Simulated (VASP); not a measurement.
# Atoms in Al

Al, cubic, space group Fm3̄m (No. 225), a = 4.041 Å. This is the relaxed structure, by PBE in VASP.

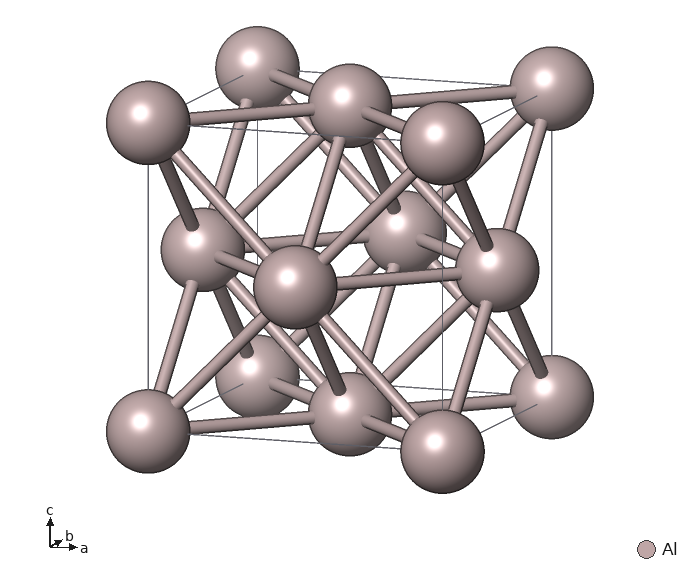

Thin lines mark the conventional cell.

Around each Al lie twelve Al, at the corners of a regular cuboctahedron, 2.86 Å away.

The conventional cell holds 4 formula units in 66.0 Å³, which makes a density of 2.72 g/cm³.

The run (VASP, cell relaxation, PBE, Al, 1 atom, k-mesh 11×11×11, cutoff 400 eV) took 61 s on 1 × NVIDIA H100 80GB HBM3 (shared with other runs) with 1 MPI rank × 5 threads of AMD EPYC 7R13 (Zen 3), shared host.
